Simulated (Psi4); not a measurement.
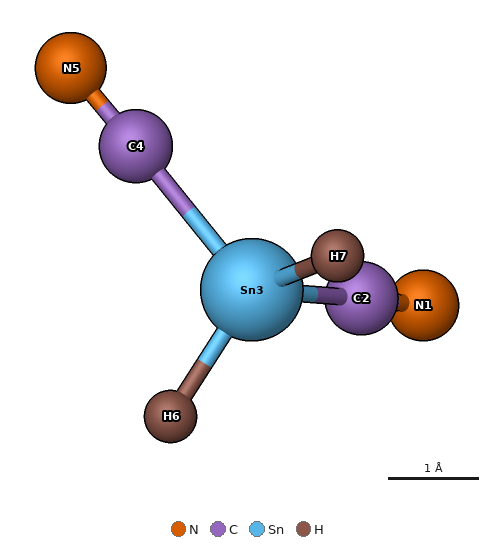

*The structure as given in the input (ball-and-stick view, seen at a tilt; atoms are numbered from 1 in the order of the input). Sticks mark near contacts.*

Single-point calculation of C2H2N2Sn

- system: C2H2N2Sn, SMILES N#[C][SnH2][C]#N
- method: PBE0/def2-SVPD, RKS, core potentials def2 (Psi4 1.11)

The geometry comes from this level: PBE0-D4/def2-TZVP.

**Input file (job.dat)**
```
memory 1600 mb

molecule {
  N      1.155100     2.513500    -0.842700
  C      0.595900     1.521500    -0.671100
  Sn    -0.453200    -0.278100    -0.416200
  C      0.257200    -1.054400     1.399500
  N      0.623600    -1.509700     2.391800
  H     -2.095200     0.073600    -0.246800
  H     -0.022200    -1.334400    -1.660100
  symmetry c1
}

set basis def2-SVPD
set scf_type df
set scf_initial_accelerator none

E = energy('pbe0')
```

Launched with:
```bash
psi4 -i job.dat -o job.out -n 1
```

**Output**
```
Psi4 1.11 release

   => Loading Basis Set <=

    Name: DEF2-SVPD
    Role: ORBITAL
    Keyword: BASIS

    !!!  WARNING: ECP capability is in beta. Please check occupations closely.  !!!

         ---------------------------------------------------------
                                   SCF
                              RKS Reference
                        1 Threads,   1525 MiB Core
         ---------------------------------------------------------

  ==> Geometry <==

    Molecular point group: c1
    Full point group: C1

    Geometry (in Angstrom), charge = 0, multiplicity = 1:

       Center              X                  Y                   Z               Mass
    ------------   -----------------  -----------------  -----------------  -----------------
         N            1.277735052130     2.599479982140    -0.719702852001    14.003074004430
         C            0.718535052130     1.607479982140    -0.548102852001    12.000000000000
         SN          -0.330564947870    -0.192120017860    -0.293202852001   119.902201630000
         C            0.379835052130    -0.968420017860     1.522497147999    12.000000000000
         N            0.746235052130    -1.423720017860     2.514797147999    14.003074004430
         H           -1.972564947870     0.159579982140    -0.123802852001     1.007825032230
         H            0.100435052130    -1.248420017860    -1.537102852001     1.007825032230

  Running in c1 symmetry.

  Rotational constants: A =      0.15042  B =      0.06510  C =      0.04648 [cm^-1]
  Rotational constants: A =   4509.58894  B =   1951.64025  C =   1393.47031 [MHz]
  Nuclear repulsion =  198.071568986573311

  Charge       = 0
  Multiplicity = 1
  Electrons    = 50
  Nalpha       = 25
  Nbeta        = 25

  ==> Algorithm <==

  SCF Algorithm Type is DF.
  DIIS enabled.
  MOM disabled.
  Fractional occupation disabled.
  Guess Type is SAD.
  Energy threshold   = 1.00e-06
  Density threshold  = 1.00e-06
  Integral threshold = 1.00e-12

  ==> Primary Basis <==

  Basis Set: DEF2-SVPD
    Blend: DEF2-SVPD
    Number of shells: 52
    Number of basis functions: 128
    Number of Cartesian functions: 139
    Spherical Harmonics?: true
    Max angular momentum: 2

  Core potential: DEF2-SVPD
    Number of shells: 4
    Number of ECP primitives: 18
    Number of ECP core electrons: 28
    Max angular momentum: 3

  ==> DFT Potential <==

   => LibXC <=

    Version 7.1.2

   => Composite Functional: PBE0 <=

    PBE0 Hyb-GGA Exchange-Correlation Functional

    Deriv               =              1
    GGA                 =           TRUE
    Meta                =          FALSE

    Exchange Hybrid     =           TRUE
    MP2 Hybrid          =          FALSE

   => Exchange Functionals <=

    0.7500   Perdew, Burke & Ernzerhof

   => Exact (HF) Exchange <=

    0.2500               HF

   => Correlation Functionals <=

    1.0000   Perdew, Burke & Ernzerhof

   => LibXC Density Thresholds  <==

    XC_HYB_GGA_XC_PBEH:  1.00E-15

   => Molecular Quadrature <=

    Radial Scheme          =       TREUTLER
    Pruning Scheme         =           NONE
    Nuclear Scheme         =       TREUTLER

    Blocking Scheme        =         OCTREE
    BS radius alpha        =              1
    Pruning alpha          =              1
    Radial Points          =             75
    Spherical Points       =            302
    Total Points           =         152903
    Total Blocks           =           1216
    Max Points             =            256
    Max Functions          =            126
    Weights Tolerance      =       1.00E-15

   => Loading Basis Set <=

    Name: (DEF2-SVPD AUX)
    Role: JKFIT
    Keyword: DF_BASIS_SCF

  ==> Integral Setup <==

  DFHelper Memory: AOs need 0.073 GiB; user supplied 0.660 GiB.
  SCF_SUBTYPE=INCORE selected. In-core MEM_DF algorithm will be used.
  Using in-core AOs.

  ==> MemDFJK: Density-Fitted J/K Matrices <==

    J tasked:                   Yes
    K tasked:                   Yes
    wK tasked:                   No
    Memory [MiB]:               675
    Algorithm:                 Core
    Schwarz Cutoff:           1E-12
    Mask sparsity (%):       1.9043
    Fitting Condition:        1E-10

   => Auxiliary Basis Set <=

  Basis Set: (DEF2-SVPD AUX)
    Blend: DEF2-UNIVERSAL-JKFIT
    Number of shells: 158
    Number of basis functions: 558
    Number of Cartesian functions: 713
    Spherical Harmonics?: true
    Max angular momentum: 5

  Cached 100.0% of DFT collocation blocks in 0.458 [GiB].

  Minimum eigenvalue in the overlap matrix is 3.0394921176E-04.
  Reciprocal condition number of the overlap matrix is 4.4112965953E-05.
    Using symmetric orthogonalization.

  ==> Pre-Iterations <==

  SCF Guess: Superposition of Atomic Densities via on-the-fly atomic UHF (no occupation information).

   -------------------------
    Irrep   Nso     Nmo
   -------------------------
     A        128     128
   -------------------------
    Total     128     128
   -------------------------

  ==> Iterations <==

                           Total Energy        Delta E     RMS |[F,P]|

   @DF-RKS iter SAD:  -398.96361636500046   -3.98964e+02   0.00000e+00
   @DF-RKS iter   1:  -400.56605410360061   -1.60244e+00   4.95736e-03 DIIS
   @DF-RKS iter   2:  -400.56616502901329   -1.10925e-04   5.15218e-03 DIIS
   @DF-RKS iter   3:  -400.73927522838784   -1.73110e-01   2.83111e-03 DIIS
   @DF-RKS iter   4:  -400.79702772753836   -5.77525e-02   1.95892e-04 DIIS
   @DF-RKS iter   5:  -400.79738893779785   -3.61210e-04   7.98532e-05 DIIS
   @DF-RKS iter   6:  -400.79744539250038   -5.64547e-05   1.03987e-05 DIIS
   @DF-RKS iter   7:  -400.79744625332899   -8.60829e-07   2.25966e-06 DIIS
   @DF-RKS iter   8:  -400.79744628000958   -2.66806e-08   1.55699e-06 DIIS
   @DF-RKS iter   9:  -400.79744629537072   -1.53611e-08   5.68345e-07 DIIS
  Energy and wave function converged.

  ==> Post-Iterations <==

   Electrons on quadrature grid:
      Ntotal   =   50.0000157547 ; deviation = 1.575e-05

    Orbital Energies [Eh]
    ---------------------

    Doubly Occupied:

       1A    -14.419969     2A    -14.419942     3A    -10.284599
       4A    -10.284578     5A     -5.223468     6A     -3.557999
       7A     -3.556234     8A     -3.553667     9A     -1.125780
      10A     -1.123465    11A     -1.120355    12A     -1.117421
      13A     -1.117281    14A     -0.943453    15A     -0.942366
      16A     -0.642470    17A     -0.505709    18A     -0.455820
      19A     -0.418980    20A     -0.396848    21A     -0.392263
      22A     -0.384313    23A     -0.379392    24A     -0.377528
      25A     -0.370996

    Virtual:

      26A     -0.048126    27A     -0.045247    28A     -0.044344
      29A     -0.034843    30A     -0.001092    31A      0.011061
      32A      0.040766    33A      0.051696    34A      0.079266
      35A      0.084408    36A      0.090603    37A      0.091356
      38A      0.099725    39A      0.118356    40A      0.141271
      41A      0.155403    42A      0.173226    43A      0.207107
      44A      0.226062    45A      0.226518    46A      0.234198
      47A      0.235698    48A      0.238580    49A      0.247473
      50A      0.249829    51A      0.279435    52A      0.299610
      53A      0.312345    54A      0.320912    55A      0.335363
      56A      0.358252    57A      0.363508    58A      0.372511
      59A      0.378383    60A      0.391538    61A      0.435165
      62A      0.443335    63A      0.446167    64A      0.470687
      65A      0.511976    66A      0.535875    67A      0.536984
      68A      0.547811    69A      0.549051    70A      0.565416
      71A      0.600510    72A      0.605895    73A      0.619239
      74A      0.649465    75A      0.673950    76A      0.675746
      77A      0.677583    78A      0.721302    79A      0.740880
      80A      0.754043    81A      0.767646    82A      0.794604
      83A      0.817578    84A      0.882735    85A      0.898738
      86A      0.942920    87A      0.959242    88A      0.996652
      89A      1.126523    90A      1.141715    91A      1.147548
      92A      1.171915    93A      1.238455    94A      1.257748
      95A      1.264957    96A      1.272538    97A      1.541229
      98A      1.567412    99A      1.636363   100A      1.694071
     101A      1.713699   102A      1.719404   103A      1.775087
     104A      1.775114   105A      1.779099   106A      1.779813
     107A      1.796575   108A      1.798779   109A      1.801623
     110A      1.832800   111A      1.855190   112A      1.986327
     113A      2.430785   114A      2.437156   115A      2.443676
     116A      2.444957   117A      2.577380   118A      2.619025
     119A      2.867143   120A      2.885938   121A      2.886284
     122A      2.910150   123A      3.479426   124A      3.494287
     125A     15.738127   126A     16.022596   127A     16.428836
     128A     52.469205

    Final Occupation by Irrep:
              A
    DOCC [    25 ]
    NA   [    25 ]
    NB   [    25 ]

  @DF-RKS Final Energy:  -400.79744629537072

   => Energetics <=

    Nuclear Repulsion Energy =            198.0715689865733111
    One-Electron Energy =               -1020.3305619228627847
    Two-Electron Energy =                 454.2132962345895635
    DFT Exchange-Correlation Energy =     -32.7517495936707874
    Empirical Dispersion Energy =           0.0000000000000000
    VV10 Nonlocal Energy =                  0.0000000000000000
    Total Energy =                       -400.7974462953707189

Computation Completed

Properties will be evaluated at   0.000000,   0.000000,   0.000000 [a0]

Properties computed using the SCF density matrix

 Multipole Moments:

 ------------------------------------------------------------------------------------
     Multipole            Electronic (a.u.)      Nuclear  (a.u.)        Total (a.u.)
 ------------------------------------------------------------------------------------

 L = 1.  Multiply by 2.5417464519 to convert [e a0] to [Debye]
 Dipole X            :        -23.2219381           21.9462448           -1.2756933
 Dipole Y            :        -13.4951646           12.7541379           -0.7410267
 Dipole Z            :        -20.5967728           19.4654214           -1.1313514
 Magnitude           :                                                    1.8591584

 ------------------------------------------------------------------------------------

	total time  =          8 seconds =       0.13 minutes

    Psi4 run time: 0:00:07.73
```

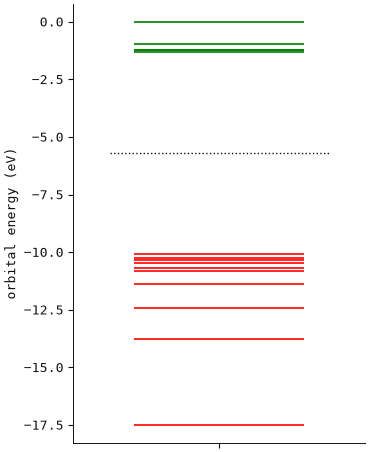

*Orbital energies near the frontier; the dotted line parts filled from empty levels, and levels within 0.02 eV of each other stand side by side.*

Highest filled −10.10 eV, lowest empty −1.31 eV, 8.79 eV apart.

**Summary**

```csv
quantity,value
outcome,converged
total energy,−400.797446 hartree
basis functions,128
HOMO,−10.10 eV
LUMO,−1.31 eV
dipole moment,4.73 D
hardware,"1 thread of AMD EPYC (Zen 3), 24 GiB of memory available, shared host"
wall time,9.3 s
peak memory,0.73 GiB
```
